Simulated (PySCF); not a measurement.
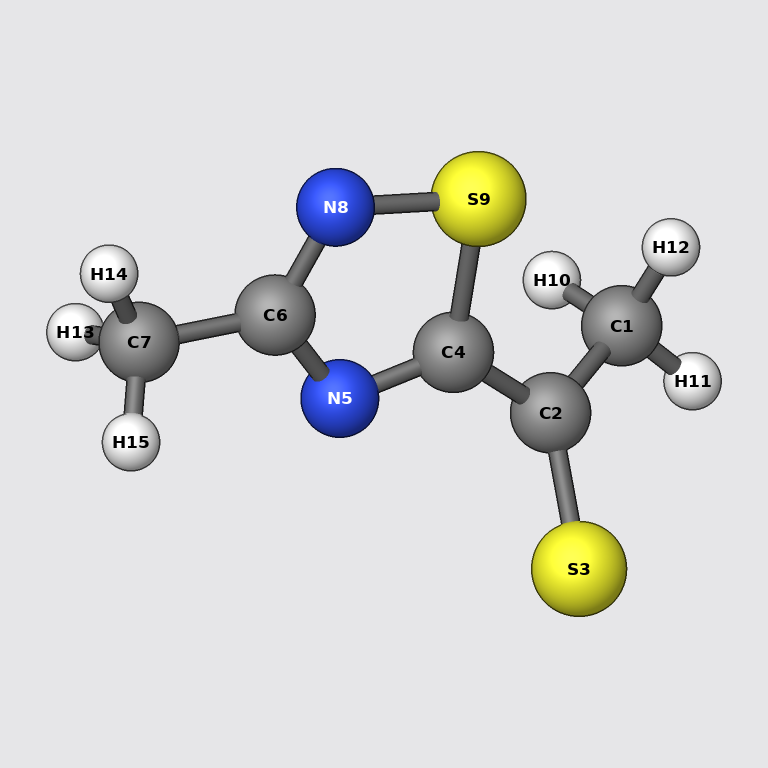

Geometry: an image of a reaction path computed with GFN2-xTB, not a minimum. Properties computed with GIAO PBE0/pcSseg-1 NMR shielding, non-relativistic, gas phase (PySCF 2.14.0). Principal shieldings σ11 ≤ σ22 ≤ σ33, span Ω = σ33 − σ11, skew κ = 3(σiso − σ22)/Ω.

> Which C atom has the most anisotropic shielding?

C2, with a span of 367 ppm.

Give the shielding tensors of the C atoms.

```
atom     σ11     σ22    σ33   σiso      Ω      κ
  C1   114.8   124.8  181.2  140.3   66.4   0.70
  C2  −227.9  −106.1  139.2  −64.9  367.1   0.34
  C4   −87.6   −18.5   76.4   −9.9  164.0   0.16
  C6   −53.9    13.1   72.6   10.6  126.5  −0.06
  C7   152.8   154.5  189.4  165.6   36.6   0.91
```

Shieldings and span in ppm.

Run time: the PBE0/pcSseg-1 NMR shielding run behind this (15 atoms in its input) took 29 s (wall time) on one thread of Arm Neoverse V2, with a peak memory of 0.94 GiB. The host was shared with other jobs.
